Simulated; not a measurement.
# Single-point calculation, with input and output: WTeS

The run: single-point calculation of WTeS (slab, 6 atoms in the cell). Method and program: DFT PBE+D3(BJ), scalar-relativistic, plane waves, PAW, no spin polarisation.

Figures and captions count atoms from 1; the log counts them from 0 in places.

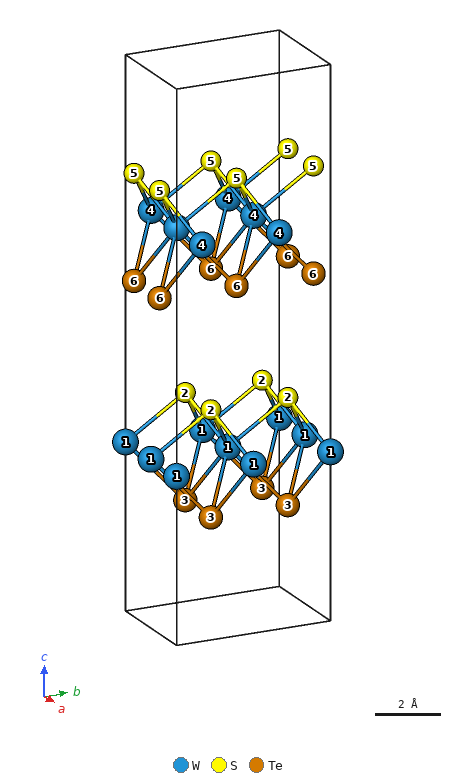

Figure 1. The input geometry (ball-and-stick view of the 2 × 2 repeat of the cell, with the vacuum cut short, seen slightly off an axis; atoms are numbered from 1 in the order of the input). Near neighbours in the crystal (not all of them lie inside the picture): W has 3 S at 2.43 Å and 3 Te at 2.72 Å; S has 3 W at 2.43 Å; Te has 3 W at 2.72 Å.

**Input file**
```yaml
crystal:
  lattice:
    - [3.3296719114, 0.0, 0.0]
    - [-1.6648359557, 2.8835804615, 0.0]
    - [0.0, 0.0, 24.3129142352]
  atoms:
    - { symbol: W, position: [0.0, 0.0, 0.264003183] }
    - { symbol: S, position: [0.3333333333, 0.6666666667, 0.3251957804] }
    - { symbol: Te, position: [0.3333333333, 0.6666666667, 0.1850868208] }
    - { symbol: W, position: [0.0, 0.3333333333, 0.559996376] }
    - { symbol: S, position: [0.3333333333, 1.0, 0.6211889734] }
    - { symbol: Te, position: [0.3333333333, 1.0, 0.4810800139] }
basis:
  ecutwfc: 420
kpoints:
  mp_grid: { grid: [9, 9, 1] }
hamiltonian:
  xc: pbe
  dispersion: d3bj
scf:
  occupations: { method: gaussian, width: 0.05 }
output:
  forces: true
  eigenvalues: true
efield:
  axis: 3
  dipole_correction: true
  ramp_width: 0.04
```

Run as:
```bash
dft run input.yaml --threads 1 --pin off --max-ram 3072MiB --backend cpu --events-out ev --progress --plain --runs-dir out
```

**Log**
```
Engine: dft, x86_64-unknown-linux-gnu
Pseudopotentials: kind: paw
Pseudopotential: W, paw, valence charge 14, recommended cutoff 420 eV (normal), W.paw
Pseudopotential: S, paw, valence charge 6, recommended cutoff 420 eV (normal), S.paw
Pseudopotential: Te, paw, valence charge 16, recommended cutoff 420 eV (normal), Te.paw
Functional definition: PBE
  parameter kappa = 0.804
  parameter beta = 0.06672455060314922
  exchange = pbe_x(kappa = kappa, mu = beta*pi^2/3)
  correlation = pbe_c(beta = beta)
Crystal: 6 atoms, lattice volume = 233.437 Å³
Basis set: ecut = 420 eV, 4593 PW (Γ), exchange–correlation on 48×48×360 points (8 copies of the dense FFT grid, shifted against one another)
Bands: 44, of which v1, the nominal top of the filled ones, is band 36 counted from 1 (35 counted from 0)
Symmetry: 1 space group operations
Space group: P1 (ITA 1), of the structure as read, at distance tolerance 6.2e-5 Å
k-points: 41 of 81 (time reversal used)
Non-local potential: W, projectors of the file, l = 0: 3, l = 1: 2, l = 2: 2, l = 3: 1
Non-local potential: S, projectors of the file, l = 0: 2, l = 1: 2, l = 2: 2
Non-local potential: Te, projectors of the file, l = 0: 2, l = 1: 2, l = 2: 2, l = 3: 2
PAW form: soft (Blöchl's): semilocal exchange-correlation on the pseudo side does not see the compensation charge
PAW one-centre angular grid: W, 590 points (default); XC on 64 Gauss nodes
PAW one-centre angular grid: S, 110 points (default); XC on 64 Gauss nodes
PAW one-centre angular grid: Te, 590 points (default); XC on 64 Gauss nodes
Initial density: superposition of atomic densities (neutral atoms: chi_scale 0, normalization atom), corrected by the library's trained network
Initial wavefunctions: pseudopotential atomic-orbital guess
Functional: x = pbe(κ = 0.804, μ = 0.2195149727645171), c = pbe(β = 0.06672455060314922)
SCF iter   1: F=—  HF=-36538.300452 eV  |F-HF|=—  |Δ(HF+E_count)|=         —  Δρ=4.21e-3  dr2=2.07e-1  ethr=1.77e-3  p=-0.051 e·Å  D=-3.99e-2 V/Å  ΔV_dip=0.97 eV  dr2_dipole=1.01e-1  V_vac-E_F(+/−)=4.87/3.90 eV  ⟨swp⟩=10.6  Hψ=8578  notcnv=0
efield: sawtooth ramp at fractional position 0.8831 (placed from the atoms, in the widest stretch of the axis that holds none; the zero of the levels goes with the place), width 0.0400; the density the first Hamiltonian is built on has a dipole p = -0.051 e·Å; the dipole correction subtracts the counter field D = -3.99e-2 V/Å, which shifts the + side's vacuum level by +0.97 eV against the − side's; the planar-averaged density in the ramp window peaks in size at 1.1e-4 e/Å³
preconditioner: auto → Resta (q_TF=auto, 2.243 Å⁻¹)  ε∞=4.4  [insulator: Δε(μ)=1.152 eV  Ē_g=7.940 eV  σ=0.050 eV  W_gap=1.00  n_scr=46 (ndim 8)  ℏωp=14.6 eV  f_vac=0.437  D(μ)=0.00/eV (n_scr^D=0)  ε∞_Penn≈4.4  vacuum switching on, ρ_ref=4.6e-3 e/Å³]
SCF iter   2: F=—  HF=-36538.280222 eV  |F-HF|=—  |Δ(HF+E_count)|=   2.02e-2  Δρ=3.27e-3  dr2=1.07e-1  ethr=2.88e-4  p=-0.112 e·Å  D=-8.67e-2 V/Å  ΔV_dip=2.11 eV  dr2_dipole=2.77e-3  V_vac-E_F(+/−)=5.47/3.36 eV  ⟨swp⟩=3.1  Hψ=2783  notcnv=0  defer=64
SCF iter   3: F=—  HF=-36538.269824 eV  |F-HF|=—  |Δ(HF+E_count)|=   1.04e-2  Δρ=1.55e-3  dr2=2.25e-2  ethr=1.48e-4  p=-0.104 e·Å  D=-8.09e-2 V/Å  ΔV_dip=1.97 eV  dr2_dipole=9.42e-3  V_vac-E_F(+/−)=5.37/3.40 eV  ⟨swp⟩=2.3  Hψ=2334  notcnv=0  defer=64
SCF iter   4: F=—  HF=-36538.264796 eV  |F-HF|=—  |Δ(HF+E_count)|=   5.03e-3  Δρ=6.74e-4  dr2=5.02e-3  ethr=3.12e-5  p=-0.125 e·Å  D=-9.71e-2 V/Å  ΔV_dip=2.36 eV  dr2_dipole=1.56e-3  V_vac-E_F(+/−)=5.54/3.17 eV  ⟨swp⟩=2.0  Hψ=2478  notcnv=0  defer=64
SCF iter   5: F=—  HF=-36538.263473 eV  |F-HF|=—  |Δ(HF+E_count)|=   1.32e-3  Δρ=4.17e-4  dr2=1.33e-3  ethr=6.98e-6  p=-0.139 e·Å  D=-1.08e-1 V/Å  ΔV_dip=2.61 eV  dr2_dipole=9.56e-5  V_vac-E_F(+/−)=5.66/3.05 eV  ⟨swp⟩=2.1  Hψ=2696  notcnv=0  defer=57
SCF iter   6: F=—  HF=-36538.263273 eV  |F-HF|=—  |Δ(HF+E_count)|=   2.01e-4  Δρ=1.27e-4  dr2=1.89e-4  ethr=1.84e-6  p=-0.143 e·Å  D=-1.10e-1 V/Å  ΔV_dip=2.69 eV  dr2_dipole=1.18e-4  V_vac-E_F(+/−)=5.69/3.00 eV  ⟨swp⟩=2.0  Hψ=2271  notcnv=0  defer=57
SCF iter   7: F=—  HF=-36538.263284 eV  |F-HF|=—  |Δ(HF+E_count)|=   1.15e-5  Δρ=7.90e-5  dr2=1.26e-4  ethr=2.63e-7  p=-0.140 e·Å  D=-1.09e-1 V/Å  ΔV_dip=2.65 eV  dr2_dipole=7.04e-5  V_vac-E_F(+/−)=5.67/3.02 eV  ⟨swp⟩=2.1  Hψ=2217  notcnv=0  defer=57
SCF iter   8: F=—  HF=-36538.263278 eV  |F-HF|=—  |Δ(HF+E_count)|=   6.30e-6  Δρ=3.81e-5  dr2=3.38e-5  ethr=1.76e-7  p=-0.141 e·Å  D=-1.09e-1 V/Å  ΔV_dip=2.65 eV  dr2_dipole=2.54e-5  V_vac-E_F(+/−)=5.67/3.02 eV  ⟨swp⟩=1.6  Hψ=1806  notcnv=0  defer=57
SCF iter   9: F=—  HF=-36538.263380 eV  |F-HF|=—  |Δ(HF+E_count)|=   1.02e-4  Δρ=1.15e-5  dr2=9.68e-7  ethr=4.70e-8  p=-0.142 e·Å  D=-1.10e-1 V/Å  ΔV_dip=2.67 eV  dr2_dipole=9.87e-8  V_vac-E_F(+/−)=5.68/3.01 eV  ⟨swp⟩=2.0  Hψ=2176  notcnv=0  defer=57
SCF iter  10: F=-36538.263380 eV  HF=-36538.263380 eV  |F-HF|=4.62e-8  |Δ(HF+E_count)|=   3.97e-7  Δρ=4.17e-6  dr2=9.45e-8  ethr=1.39e-10  p=-0.142 e·Å  D=-1.10e-1 V/Å  ΔV_dip=2.67 eV  dr2_dipole=2.96e-8  V_vac-E_F(+/−)=5.68/3.01 eV  ⟨swp⟩=15.0  Hψ=10098  notcnv=0
SCF 1 converged in 10 iterations: F = -36538.263380 eV  dr2 = 9.45e-8
  greatest PAW one-centre occupation: 1.000 electrons in one spin orbital (limit 2), on the W atom at site 3 (counted from 0), in its partial waves of l = 0
```

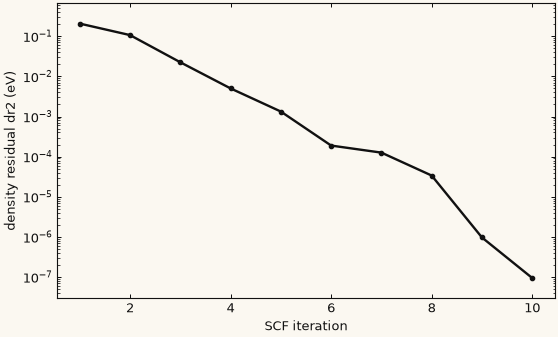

Figure 2. Convergence of the self-consistent field: density residual dr2 against the SCF iteration. The residual falls at every step.

```
SCF converged after 10 iterations
Free energy (F): -36538.263380 eV
Harris-Foulkes:  -36538.263380 eV  (|F-HF|=4.62e-8)
Internal energy: -36538.263157 eV  (E = F + TS)
E sigma→0 (E₀):  -36538.263268 eV
Entropy (-TS):   -0.000223 eV (-0.037 meV/atom)
Fermi energy:    5.119885 eV
Dipole field:    D = -0.109979 V/Å  (p = -0.141879 e·Å, saw-weighted, corrected)
Work function:   Φ+ = 5.6824 eV   Φ− = 3.0085 eV
Levels:          The Fermi level and band energies are counted from a zero that moves with the ramp; work functions are not
--- Per-component energies (eV) ---
  E_band       = -1356.114228
  E_kinetic    = 1479.600297
  E_local      = -46711.396935  (includes V_loc(G=0)·N_el)
  E_nonlocal   = -561.050793
  E_hartree    = 23162.174183
  E_xc         = -978.087573
  E_vxc        = -862.763006  (∫ρ·V_xc dr)
  E_paw        = -27651.504765  (= ΣΔE_a)
  E_vpaw       = -1021.797576  (= ΣTr[D̂ρ^β])
  E_aug_tail   = -0.000512  (compensation charges beyond the density's cutoff)
  E_efield     = 0.007802  (sawtooth field / dipole correction)
  E_vefield    = -3.067301  (∫n·V_field dr)
  E_ewald      = 14724.370905
  E_disp       = -2.375764  (pairwise vdW)
  E_smearing   = -0.000223  (= −TS)
  E_closure    = 0.000000  (closes the sum)
  Σ components = -36538.263380   (vs F -36538.263380, Δ=0.00e0)
--- Forces (eV/Å), atoms counted from 1 ---
  atom   1  W      0.00094251    -0.00693963     0.05228380
  atom   2  S      0.01090729    -0.01630718     0.05370571
  atom   3  Te    -0.00066221     0.00030130     0.01037610
  atom   4  W     -0.00199527     0.00545878    -0.00722371
  atom   5  S      0.00002749    -0.00066482    -0.01219792
  atom   6  Te    -0.00921871     0.01814945    -0.09696608
  max |Σ_I F_I| component: 2.21e-5 eV/Å
--- Band table (eV; the first three rows and the last of 41) ---
  k-point 0: bands = ["-70.1638", "-68.9176", "-34.4613", "-34.3366", "-34.3364", "-33.2136", "-33.0908", "-33.0903", "-33.0517", "-33.0517", "-32.9776", "-32.9738", "-32.9737", "-31.8043", "-31.8043", "-31.7319", "-31.7276", "-31.7276", "-10.3789", "-9.1253", "-9.0288", "-7.7776", "-2.3523", "-1.0649", "0.9568", "0.9569", "0.9824", "2.2104", "2.2108", "2.2721", "2.9573", "2.9577", "3.9299", "4.2057", "4.2065", "5.0618", "6.5506", "6.5510", "7.4355", "7.6039", "7.6040", "7.8096", "7.8100", "8.8426"]
  k-point 1: bands = ["-70.1628", "-68.9166", "-34.4603", "-34.3597", "-34.3425", "-33.2126", "-33.1139", "-33.0963", "-33.0516", "-33.0474", "-32.9751", "-32.9734", "-32.9732", "-31.8042", "-31.8001", "-31.7293", "-31.7273", "-31.7271", "-10.1974", "-8.9476", "-8.9031", "-7.6574", "-2.1338", "-0.8504", "0.3698", "1.0249", "1.1689", "1.6484", "2.2795", "2.4470", "2.5989", "2.7991", "3.6824", "3.9722", "4.0474", "4.9693", "6.3655", "6.6359", "6.6583", "7.4502", "7.6131", "7.7464", "7.8945", "7.9313"]
  k-point 2: bands = ["-70.1603", "-68.9141", "-34.4589", "-34.4169", "-34.3576", "-33.2113", "-33.1710", "-33.1115", "-33.0517", "-33.0366", "-32.9740", "-32.9728", "-32.9658", "-31.8044", "-31.7893", "-31.7279", "-31.7267", "-31.7200", "-9.7179", "-8.5447", "-8.4556", "-7.2923", "-1.5839", "-0.4729", "-0.2693", "0.7140", "0.8551", "1.0400", "1.8898", "2.0211", "2.2964", "2.6946", "3.0481", "3.3683", "3.9414", "4.4795", "5.4891", "6.3281", "6.5688", "6.9311", "7.5802", "7.6484", "7.9388", "8.3805"]
  k-point 40: bands = ["-70.1560", "-68.9098", "-34.5093", "-34.4497", "-34.3947", "-33.2633", "-33.2019", "-33.1488", "-33.0493", "-33.0209", "-32.9738", "-32.9710", "-32.9515", "-31.8020", "-31.7735", "-31.7277", "-31.7248", "-31.7057", "-8.8953", "-7.6309", "-7.4432", "-6.1980", "-1.9730", "-1.0736", "-0.7190", "-0.3471", "0.1868", "0.4585", "0.9447", "1.6884", "1.7460", "1.8637", "2.9791", "3.1139", "3.3018", "4.5218", "5.4661", "6.1626", "6.6757", "7.1817", "7.4152", "7.7155", "8.3979", "8.9040"]
```

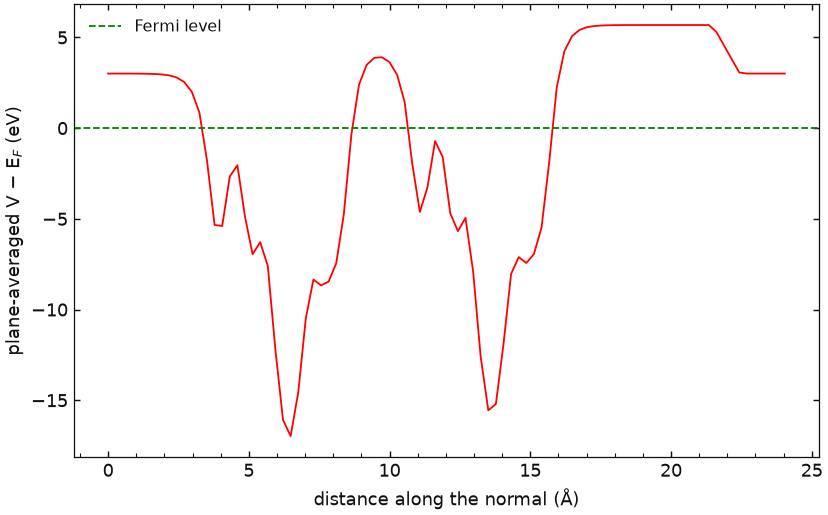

Figure 3. Plane average of the electrostatic potential energy of an electron across the cell, from the Fermi level. The vacuum level lies 5.68 eV above the Fermi level on the upper side and 3.01 eV on the lower.

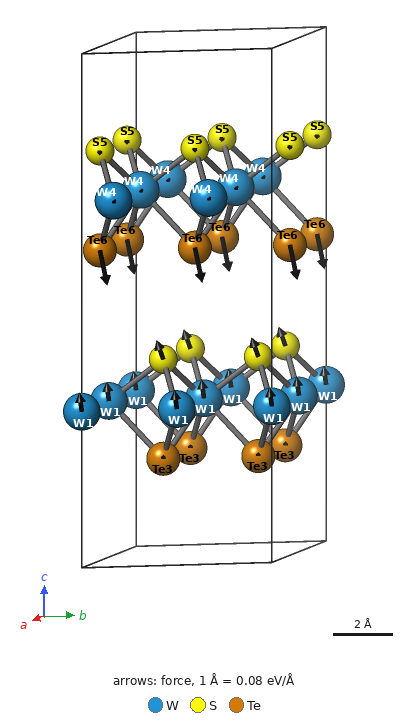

Figure 4. Forces on the atoms as black arrows (ball-and-stick view of the 2 × 2 repeat of the cell, with the vacuum cut short, seen slightly off an axis; atoms are numbered from 1 in the order of the input). The largest act on Te6 (0.10 eV/Å); S2 (0.06 eV/Å); W1 (0.05 eV/Å). The geometry is not a stationary point of this energy.

**Results in brief**

- outcome: converged
- electrons treated: 72
- free energy: −36538.2634 eV
- work function, top face: 5.68 eV
- work function, bottom face: 3.01 eV
- Fermi energy: 5.120 eV
- gap on the k-point mesh: 0.15 eV
- work function (upper face): 5.68 eV
- largest force (length of the vector): 0.099 eV/Å
- hardware: 1 thread of AMD EPYC (Zen 5), 32 GiB of memory available, shared host
- wall time: 11 s
- peak memory: 0.64 GiB

Spin–orbit coupling is left out, which matters for W.
